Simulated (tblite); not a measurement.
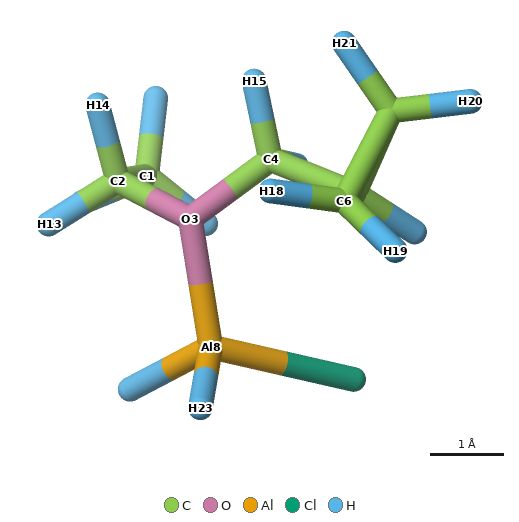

*The structure as given in the input (stick view, seen at a tilt; atoms are numbered from 1 in the order of the input). Sticks mark near contacts.*

# Geometry relaxation of C6H14AlClO

The run: geometry relaxation of C6H14AlClO, SMILES CC[O+](CC1CC1)[AlH2-][Cl]. Method and program: GFN2-xTB geometry optimisation, gas phase (tblite 0.8.0).

It belongs to a series of runs on one base structure; here: H on C replaced by cPr.

### Input file
```
{"job": {"kind": "relax", "xc": "GFN2-xTB", "basis": "xTB"}, "charge": 0, "multiplicity": 1}
C     -2.380700     1.093600    -0.381400
C     -1.719100     0.580400     0.841700
O     -0.578200    -0.202100     0.585200
C      0.309800     0.587100    -0.110200
C      1.591300    -0.153200    -0.451400
C      2.457900    -0.726200     0.618600
C      2.816400     0.621200     0.033900
Al    -0.969900    -1.798800    -0.155600
Cl    -0.335100    -1.954900    -2.283000
H     -2.165200     0.550400    -1.294900
H     -2.247200     2.204600    -0.454000
H     -3.505500     0.965000    -0.240400
H     -2.472000     0.006400     1.448500
H     -1.442800     1.467400     1.479600
H      0.527800     1.556300     0.396200
H     -0.155100     0.835600    -1.069600
H      1.682600    -0.501500    -1.510000
H      2.083200    -0.721700     1.665200
H      3.145200    -1.556400     0.329700
H      3.650400     0.708200    -0.680100
H      2.631300     1.495400     0.733200
H     -2.580900    -1.998400    -0.180800
H     -0.348900    -3.031300     0.689700
```

The first line tells a small driver script what to run in tblite; the rest is the geometry in Å.

Launch command:
```bash
OMP_NUM_THREADS=1 python <driver script> task.json out
```

### What the program printed
```
step      E/eV     max force
  0    -808.36565    3.416
  1    -808.90289    2.475
  2    -809.20947    1.276
  3    -809.33158    0.668
  4    -809.39692    0.610
  5    -809.44478    0.457
  6    -809.48126    0.409
  7    -809.50965    0.375
  8    -809.53532    0.390
  9    -809.55864    0.312
 10    -809.57853    0.338
 11    -809.59605    0.333
 12    -809.61592    0.345
 13    -809.64090    0.349
 14    -809.66716    0.348
 15    -809.68724    0.310
 16    -809.70196    0.246
 17    -809.71728    0.344
 18    -809.73701    0.451
 19    -809.75974    0.407
 20    -809.77707    0.273
 21    -809.78617    0.211
 22    -809.79206    0.211
 23    -809.79716    0.225
 24    -809.80190    0.196
 25    -809.80602    0.171
 26    -809.80957    0.147
 27    -809.81313    0.163
 28    -809.81713    0.166
 29    -809.82139    0.196
 30    -809.82564    0.229
 31    -809.82995    0.183
 32    -809.83418    0.172
 33    -809.83818    0.161
 34    -809.84217    0.167
 35    -809.84704    0.164
 36    -809.85257    0.177
 37    -809.85815    0.157
 38    -809.86277    0.134
 39    -809.86640    0.129
 40    -809.86994    0.152
 41    -809.87381    0.157
 42    -809.87710    0.120
 43    -809.87913    0.101
 44    -809.88031    0.092
 45    -809.88118    0.077
 46    -809.88207    0.045
 47    -809.88254    0.035
 48    -809.88292    0.040
 49    -809.88323    0.043
 50    -809.88370    0.049
 51    -809.88427    0.061
 52    -809.88488    0.046
 53    -809.88536    0.040
 54    -809.88575    0.039
 55    -809.88612    0.037
 56    -809.88651    0.038
 57    -809.88687    0.034
 58    -809.88715    0.031
 59    -809.88737    0.028
 60    -809.88755    0.030
 61    -809.88772    0.027
 62    -809.88787    0.022
 63    -809.88800    0.025
 64    -809.88814    0.028
 65    -809.88830    0.032
 66    -809.88847    0.038
 67    -809.88868    0.036
 68    -809.88890    0.032
 69    -809.88911    0.034
 70    -809.88931    0.030
 71    -809.88952    0.044
 72    -809.88977    0.050
 73    -809.89011    0.048
 74    -809.89053    0.049
 75    -809.89096    0.049
 76    -809.89140    0.043
 77    -809.89185    0.043
 78    -809.89227    0.051
 79    -809.89262    0.034
 80    -809.89289    0.031
 81    -809.89310    0.031
 82    -809.89330    0.035
 83    -809.89351    0.030
 84    -809.89374    0.029
 85    -809.89398    0.039
 86    -809.89430    0.048
 87    -809.89475    0.057
 88    -809.89536    0.058
 89    -809.89618    0.061
 90    -809.89721    0.095
 91    -809.89856    0.119
 92    -809.90019    0.186
 93    -809.90411    0.153
 94    -809.90972    0.163
 95    -809.91473    0.150
 96    -809.91567    0.286
 97    -809.92408    0.140
 98    -809.92882    0.124
 99    -809.93492    0.150
100    -809.93774    0.118
101    -809.93983    0.120
102    -809.94261    0.101
103    -809.94387    0.088
104    -809.94568    0.107
105    -809.94775    0.101
106    -809.94927    0.097
107    -809.95090    0.081
108    -809.95183    0.061
109    -809.95238    0.050
110    -809.95283    0.043
111    -809.95335    0.046
112    -809.95400    0.049
113    -809.95484    0.056
114    -809.95575    0.061
115    -809.95658    0.054
116    -809.95718    0.042
117    -809.95759    0.038
118    -809.95785    0.034
119    -809.95803    0.027
120    -809.95818    0.025
121    -809.95835    0.027
122    -809.95857    0.032
123    -809.95881    0.039
124    -809.95901    0.031
125    -809.95915    0.026
126    -809.95926    0.015
127    -809.95936    0.024
128    -809.95948    0.025
129    -809.95961    0.025
130    -809.95975    0.027
131    -809.95988    0.023
132    -809.96000    0.019
133    -809.96010    0.025
134    -809.96020    0.023
135    -809.96033    0.025
136    -809.96049    0.027
137    -809.96065    0.024
138    -809.96082    0.029
139    -809.96100    0.031
140    -809.96118    0.033
141    -809.96137    0.031
142    -809.96155    0.027
143    -809.96174    0.033
144    -809.96196    0.035
145    -809.96218    0.039
146    -809.96239    0.031
147    -809.96256    0.023
148    -809.96268    0.020
149    -809.96275    0.018
150    -809.96281    0.018
151    -809.96289    0.020
152    -809.96300    0.024
153    -809.96311    0.023
154    -809.96319    0.021
155    -809.96325    0.018
156    -809.96330    0.017
157    -809.96335    0.018
158    -809.96340    0.016
159    -809.96344    0.011
160    -809.96347    0.010
161    -809.96349    0.013
162    -809.96353    0.014
163    -809.96356    0.011
164    -809.96359    0.011
165    -809.96363    0.012
166    -809.96368    0.014
167    -809.96374    0.014
168    -809.96379    0.013
169    -809.96383    0.013
170    -809.96388    0.013
171    -809.96394    0.015
172    -809.96402    0.017
173    -809.96412    0.024
174    -809.96425    0.033
175    -809.96440    0.032
176    -809.96456    0.024
177    -809.96473    0.030
178    -809.96491    0.031
179    -809.96513    0.038
180    -809.96538    0.042
181    -809.96560    0.027
182    -809.96576    0.032
183    -809.96589    0.027
184    -809.96600    0.026
185    -809.96612    0.018
186    -809.96617    0.020
187    -809.96622    0.018
188    -809.96625    0.011
189    -809.96627    0.009
```

### Trajectory as extended XYZ (Å, eV, eV/Å), 5 of the 190 frames kept, from step=0 to step=189
```
23
Properties=species:S:1:pos:R:3:forces:R:3 step=0 energy=-808.36565
C    -2.3807    1.0936   -0.3814   -2.7970   1.4420  -0.4550
C    -1.7191    0.5804    0.8417   -0.7400   0.2400   2.2260
O    -0.5782   -0.2021    0.5852   -0.9000   0.1720   0.9530
C     0.3098    0.5871   -0.1102    1.3780   0.6060  -1.5170
C     1.5913   -0.1532   -0.4514    0.7060   1.2630  -0.5910
C     2.4579   -0.7262    0.6186    0.8460  -0.2710   0.2390
C     2.8164    0.6212    0.0339   -0.0650   0.1750   0.4930
Al   -0.9699   -1.7988   -0.1556   -0.3790  -2.9780  -1.6310
Cl   -0.3351   -1.9549   -2.2830   -0.4400   0.2800   1.2920
H    -2.1652    0.5504   -1.2949    0.2700   0.0680   0.0050
H    -2.2472    2.2046   -0.4540    0.1200  -1.0190  -0.4940
H    -3.5055    0.9650   -0.2404    1.1880   0.1800  -0.2590
H    -2.4720    0.0064    1.4485    0.9080  -0.0410  -0.4410
H    -1.4428    1.4674    1.4796    0.1340  -0.7010  -0.1910
H     0.5278    1.5563    0.3962   -0.1550  -0.6080   0.2100
H    -0.1551    0.8356   -1.0696    0.1750   0.2790  -0.1840
H     1.6826   -0.5015   -1.5100   -0.2410   0.0610   1.2040
H     2.0832   -0.7217    1.6652    0.3420  -0.2460  -0.9740
H     3.1452   -1.5564    0.3297   -0.9310   0.6110   0.5030
H     3.6504    0.7082   -0.6801   -0.4340   0.0480   0.7880
H     2.6313    1.4954    0.7332    0.4580  -1.0020  -1.2280
H    -2.5809   -1.9984   -0.1808    0.4550   0.5620   0.1320
H    -0.3489   -3.0313    0.6897    0.1020   0.8790  -0.0800
23
Properties=species:S:1:pos:R:3:forces:R:3 step=47 energy=-809.88254
C    -2.6862    1.2022   -0.2967    0.0140  -0.0160   0.0100
C    -1.7991    0.4904    0.7139    0.0010  -0.0040   0.0160
O    -0.6769   -0.1328    0.1011   -0.0080   0.0160  -0.0060
C     0.3915    0.7661   -0.2018    0.0240  -0.0030  -0.0070
C     1.6506   -0.0125   -0.4706    0.0050  -0.0020   0.0070
C     2.3432   -0.6537    0.6988   -0.0280  -0.0160  -0.0140
C     2.9596    0.5284    0.0254    0.0020   0.0200  -0.0190
Al   -0.8464   -2.0234   -0.3331    0.0100  -0.0270   0.0070
Cl   -0.2657   -2.2982   -2.2821    0.0050   0.0220   0.0120
H    -2.8949    0.5211   -1.1187   -0.0240  -0.0150  -0.0120
H    -2.2074    2.0960   -0.6900   -0.0040   0.0000  -0.0020
H    -3.6250    1.4850    0.1714    0.0220   0.0210   0.0080
H    -2.3502   -0.3238    1.1884   -0.0290   0.0040  -0.0200
H    -1.4485    1.1819    1.4902   -0.0090  -0.0180   0.0100
H     0.5455    1.4199    0.6682   -0.0110   0.0100  -0.0210
H     0.1196    1.3837   -1.0670    0.0110  -0.0200   0.0030
H     1.6470   -0.5410   -1.4144    0.0070   0.0040   0.0200
H     1.9027   -0.5187    1.6751    0.0200   0.0020   0.0110
H     2.7893   -1.6242    0.5561    0.0010  -0.0090  -0.0080
H     3.8344    0.3720   -0.5844    0.0190   0.0080  -0.0280
H     2.9545    1.4783    0.5379    0.0090   0.0140   0.0290
H    -2.3904   -2.1320   -0.1332   -0.0250  -0.0020  -0.0140
H     0.0481   -2.6377    0.7758   -0.0120   0.0100   0.0160
23
Properties=species:S:1:pos:R:3:forces:R:3 step=94 energy=-809.90972
C    -2.6424    1.2460   -0.1888   -0.0790   0.0460  -0.0120
C    -1.7610    0.3862    0.7043   -0.0340   0.0100  -0.0450
O    -0.6723   -0.1948   -0.0064    0.0280   0.0950   0.0570
C     0.3817    0.7343   -0.2882   -0.1100   0.0570   0.0440
C     1.6829    0.0228   -0.5289   -0.0390   0.0710   0.0120
C     2.3878   -0.6232    0.6271    0.0990   0.0340   0.0100
C     2.9383    0.6350    0.0265   -0.0090  -0.0380  -0.0180
Al   -0.9487   -2.0717   -0.3187    0.0050  -0.0400  -0.0410
Cl    0.1274   -2.7080   -1.9482   -0.0230   0.0440   0.1550
H    -3.1154    0.6389   -0.9590    0.0890  -0.0580   0.0490
H    -2.0631    2.0274   -0.6772   -0.0410   0.0190   0.0670
H    -3.4239    1.7090    0.4105    0.0480   0.0000  -0.0220
H    -2.3359   -0.4543    1.0996    0.0380  -0.0600  -0.0250
H    -1.3753    0.9747    1.5486    0.0170  -0.0600  -0.0640
H     0.4807    1.3950    0.5840    0.0300   0.0050  -0.0290
H     0.1132    1.3434   -1.1617    0.0000  -0.0510   0.0310
H     1.7311   -0.4736   -1.4898    0.0640   0.0130   0.0420
H     1.9473   -0.5672    1.6126   -0.0550   0.0130  -0.0770
H     2.8985   -1.5540    0.4394    0.0130   0.0020   0.0040
H     3.8354    0.5911   -0.5730   -0.0280  -0.0530   0.0470
H     2.8505    1.5521    0.5979   -0.0090  -0.1070  -0.0850
H    -2.4854   -1.9958   -0.6072   -0.0200  -0.0020  -0.0340
H    -0.5563   -2.5865    1.1066    0.0160   0.0590  -0.0680
23
Properties=species:S:1:pos:R:3:forces:R:3 step=142 energy=-809.96155
C    -2.6173    1.2618   -0.1196   -0.0250   0.0060  -0.0090
C    -1.7448    0.3354    0.7084   -0.0110   0.0010  -0.0020
O    -0.6410   -0.1836   -0.0205    0.0150   0.0120  -0.0010
C     0.3690    0.7784   -0.3332    0.0220   0.0050   0.0060
C     1.6754    0.0766   -0.5932   -0.0080  -0.0210   0.0040
C     2.3448   -0.6221    0.5573   -0.0130  -0.0040  -0.0040
C     2.9447    0.6246   -0.0095   -0.0100  -0.0060   0.0040
Al   -0.9518   -2.0508   -0.2822   -0.0110   0.0050   0.0210
Cl    0.4099   -2.9531   -1.5068    0.0040   0.0060  -0.0030
H    -2.9397    0.7434   -1.0199    0.0050   0.0190   0.0010
H    -2.0843    2.1680   -0.3998   -0.0120  -0.0070  -0.0020
H    -3.4949    1.5422    0.4568    0.0070  -0.0020  -0.0090
H    -2.3124   -0.5501    1.0077   -0.0050  -0.0170  -0.0040
H    -1.3793    0.8423    1.6093    0.0220  -0.0020   0.0030
H     0.4745    1.4551    0.5247    0.0050  -0.0050   0.0120
H     0.0574    1.3623   -1.2077    0.0210  -0.0110   0.0050
H     1.7341   -0.3990   -1.5631   -0.0120   0.0030   0.0000
H     1.8687   -0.5658    1.5254    0.0100  -0.0070  -0.0120
H     2.8237   -1.5689    0.3651    0.0010   0.0220   0.0000
H     3.8468    0.5447   -0.5961   -0.0150   0.0030   0.0060
H     2.8882    1.5305    0.5762    0.0020   0.0040  -0.0150
H    -2.3847   -1.9109   -0.9033    0.0050  -0.0040  -0.0110
H    -0.8916   -2.4341    1.2340    0.0060   0.0000   0.0080
23
Properties=species:S:1:pos:R:3:forces:R:3 step=189 energy=-809.96627
C    -2.6194    1.2739   -0.1816   -0.0060   0.0020  -0.0020
C    -1.8058    0.3325    0.6898    0.0010  -0.0010  -0.0060
O    -0.6557   -0.1859    0.0335    0.0030  -0.0030   0.0000
C     0.3746    0.7760   -0.1932   -0.0050  -0.0020   0.0020
C     1.6503    0.0751   -0.5698   -0.0040   0.0010   0.0000
C     2.4275   -0.6280    0.5057   -0.0010   0.0000  -0.0020
C     2.9602    0.6327   -0.0973    0.0030  -0.0020   0.0020
Al   -0.9623   -2.0557   -0.2350    0.0010   0.0070  -0.0050
Cl    0.4791   -3.0152   -1.3164    0.0000  -0.0020  -0.0020
H    -2.8550    0.7843   -1.1235    0.0050  -0.0040   0.0000
H    -2.0855    2.1996   -0.3844    0.0040   0.0010   0.0000
H    -3.5479    1.5187    0.3260   -0.0070   0.0020   0.0030
H    -2.3968   -0.5544    0.9365   -0.0030  -0.0040   0.0020
H    -1.4966    0.8245    1.6196   -0.0040   0.0020   0.0040
H     0.5220    1.3494    0.7321   -0.0030  -0.0050   0.0000
H     0.0618    1.4626   -0.9894    0.0070  -0.0050  -0.0030
H     1.6199   -0.3864   -1.5482    0.0010   0.0030  -0.0030
H     2.0420   -0.5915    1.5136    0.0000  -0.0010   0.0000
H     2.9008   -1.5633    0.2558    0.0020  -0.0010   0.0030
H     3.8067    0.5693   -0.7626    0.0010   0.0000  -0.0030
H     2.9446    1.5338    0.4978    0.0020   0.0020  -0.0010
H    -2.3305   -1.9049   -0.9850   -0.0010   0.0080   0.0020
H    -1.0389   -2.4199    1.2861    0.0040   0.0000   0.0080
```

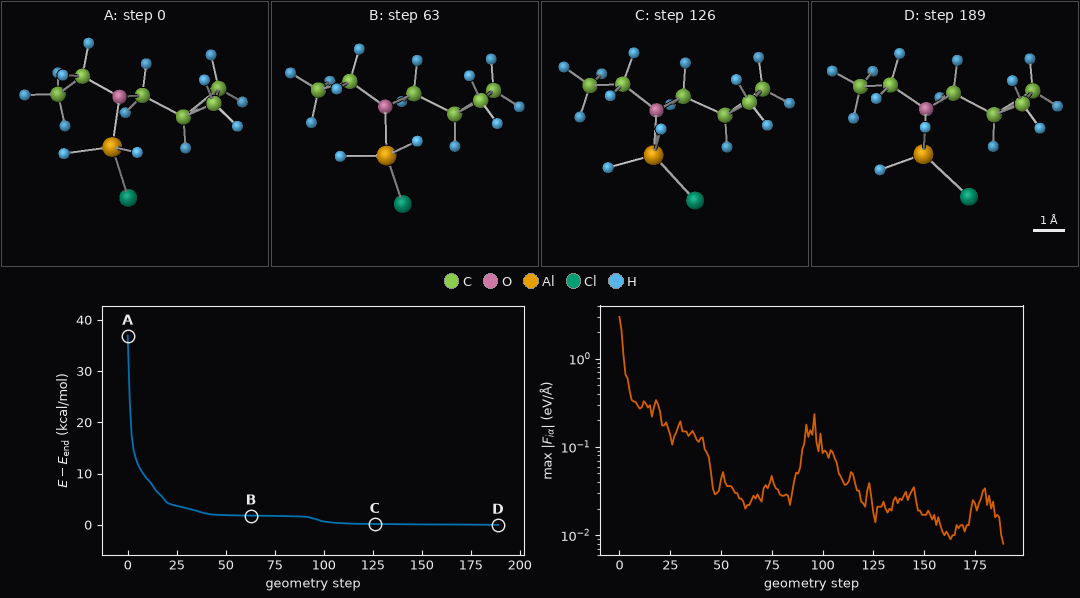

*Frames of the relaxation (ball-and-stick view, seen at a tilt) above the curves, on which the letters mark them (steps are counted from 0).*

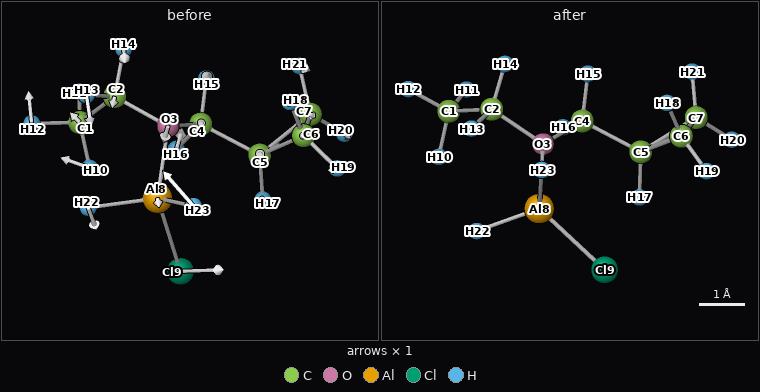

*Before (left) and after (right) the relaxation, at one scale (ball-and-stick view, seen at a tilt). The white arrows give the displacements, at true length.*

Cl9 moves most after the best rigid fit: 1.65 Å. Largest moves by element: Cl 1.65 Å, H 1.09 Å, O 0.56 Å, C 0.36 Å, Al 0.27 Å. Among the contacts that change: Al8–Cl9 2.226 → 2.041 Å, O3–Al8 1.803 → 1.914 Å, Al8–H22 1.624 → 1.568 Å, C1–H12 1.141 → 1.086 Å. Among the angles that change: C4–O3–Al8 116.1° → 138.7°, O3–Al8–H23 112.1° → 95.7°, O3–Al8–H22 109.3° → 96.5°. The energy falls by 36.9 kcal/mol in 189 geometry steps. Largest force component: 3 eV/Å at the start, 0.008 eV/Å at the end. (Atoms are counted from 1 in the order of the input.)

### Results in brief

```tsv
quantity	value
outcome	converged
total energy	−809.9663 eV
hardware	1 CPU thread, shared host
wall time	2 s
peak memory	0.18 GiB
```

Hardware used: one thread of Arm Neoverse V1. The machine was shared with other jobs.
